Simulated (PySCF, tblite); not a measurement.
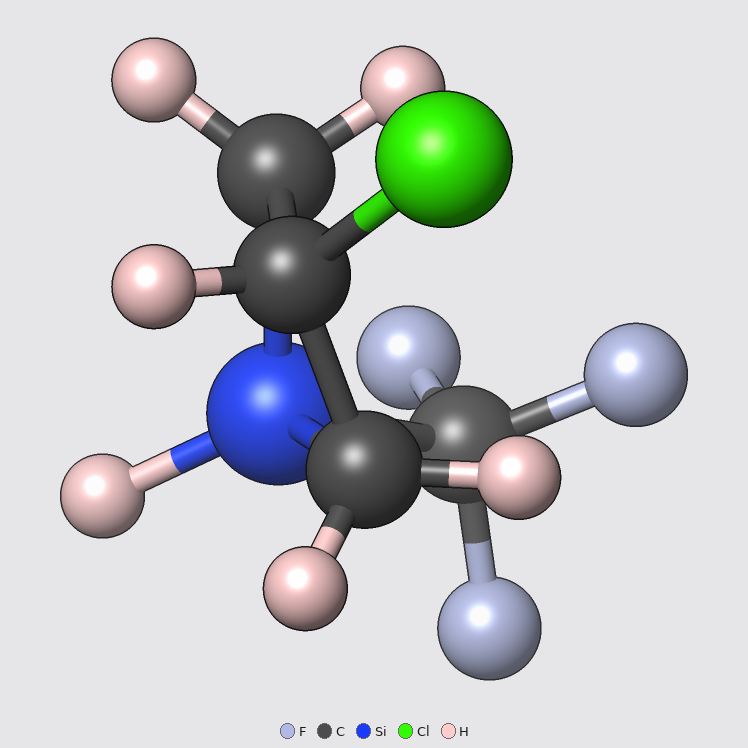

The picture shows a molecular structure as a ball-and-stick model.

The geometry was computed by an optimisation with GFN2-xTB. A GFN2-xTB frequency run at this geometry shows a minimum.

What does the picture show?

The molecule is C4H6ClF3Si. As SMILES it reads `FC(F)(F)[Si@H]1C[C@@H](Cl)C1`. Independent rings (smallest set): 1 of 4 members. Among its groups: C–F bond, C–Cl bond, Si–H bond. The point group is Cs. Coordination, clear cases only: 2 C tetrahedral.

More results for the same structure follow; atom numbers are the same in all pictures, views and colours differ.

**Shape**

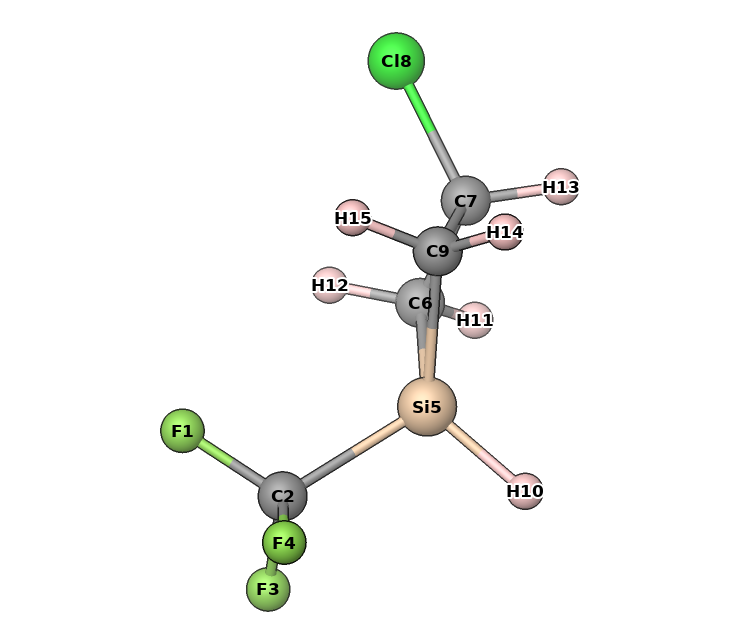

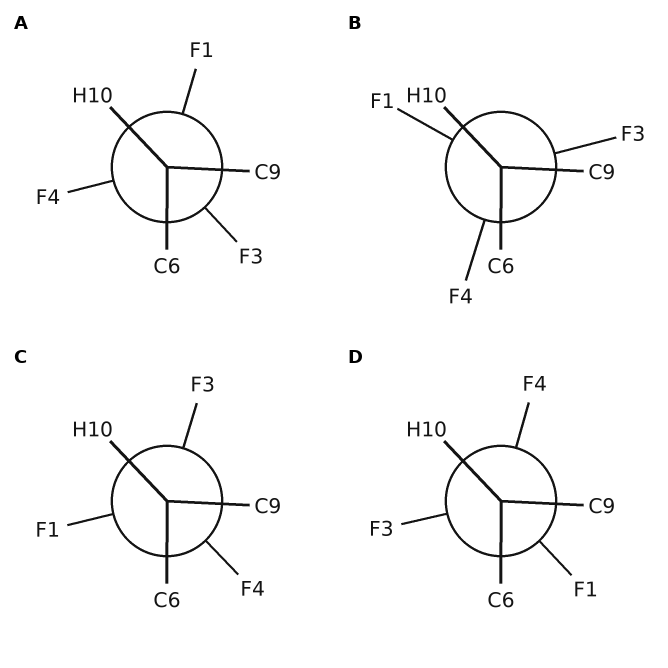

Atoms fade into the background with distance from the viewer. Bonds that would overlap in a projection are set slightly apart. A GFN2-xTB frequency run at this geometry shows a minimum.

**Which Newman projection shows the view along Si5–C2, with Si5 in front?**

D. The torsion angle C6–Si5–C2–F1 is −44°, synclinal (gauche).

**NMR shielding**

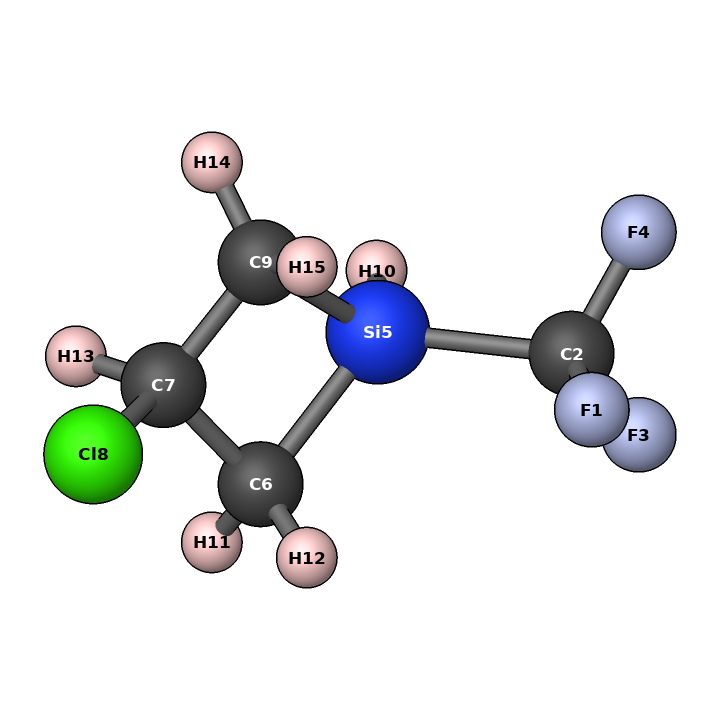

A GFN2-xTB frequency run at this geometry shows a minimum. Properties computed with GIAO PBE0/pcSseg-1 NMR shielding, non-relativistic, gas phase (PySCF 2.14.0). Principal shieldings σ11 ≤ σ22 ≤ σ33, span Ω = σ33 − σ11, skew κ = 3(σiso − σ22)/Ω.

Give the shielding tensors of the Si atoms.

| atom | σ11 | σ22 | σ33 | σiso | Ω | κ |
| --- | --- | --- | --- | --- | --- | --- |
| Si5 | 327.1 | 383.0 | 432.6 | 380.9 | 105.5 | −0.06 |

Shieldings and span in ppm.

**Polarisability**

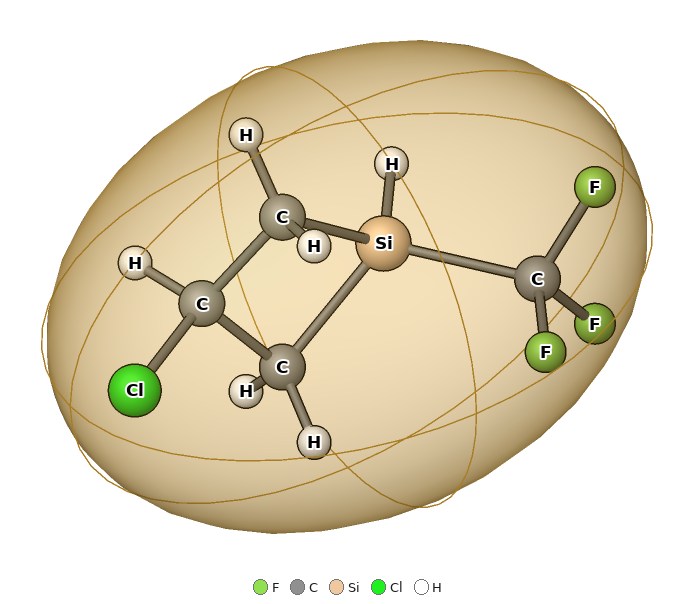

The ellipsoid shows the static dipole polarisability: its half-axes are proportional to the principal values. A GFN2-xTB frequency run at this geometry shows a minimum. Level of theory: CAM-B3LYP/def2-SVPD (PySCF 2.14.0).

**Give the principal values, the mean and the anisotropy.**

Principal values 76.9, 77.6, 108.6 bohr³; mean 87.7 bohr³ (13.00 Å³); anisotropy 31.4 bohr³, so the longest axis is 1.41 times the shortest.

**Ring current**

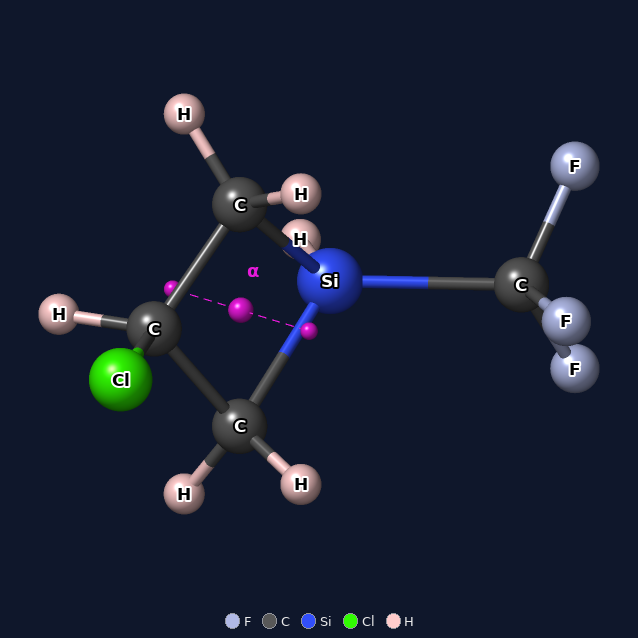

The small points mark where nucleus-independent chemical shifts (NICS) were computed: at the centre of each lettered ring and 1 Å above and below it. A GFN2-xTB frequency run at this geometry shows a minimum. Properties computed with GIAO PBE0/pcSseg-1 NMR shielding, non-relativistic, gas phase (PySCF 2.14.0).

Give NICS(0), NICS(1) and the out-of-plane component NICS(1)zz for each ring (means of the two sides).

```csv
ring,members,NICS(0),NICS(1),NICS(1)zz
α,C3Si,−1.7,−1.9,3.7
```

Values in ppm.

The geometry is semi-empirical. Around Si such bond lengths and angles can be off by a tenth of an ångström or more and by several degrees, and values that hang on the shape move with them.

Wall-clock times with 15 atoms in the input: PBE0/pcSseg-1 NMR shielding in PySCF, 73 s; TDDFT CAM-B3LYP/def2-SVPD in PySCF, 2.3 min. They ran on one thread of Arm Neoverse N1. The hosts were shared with other jobs, which can slow a run.
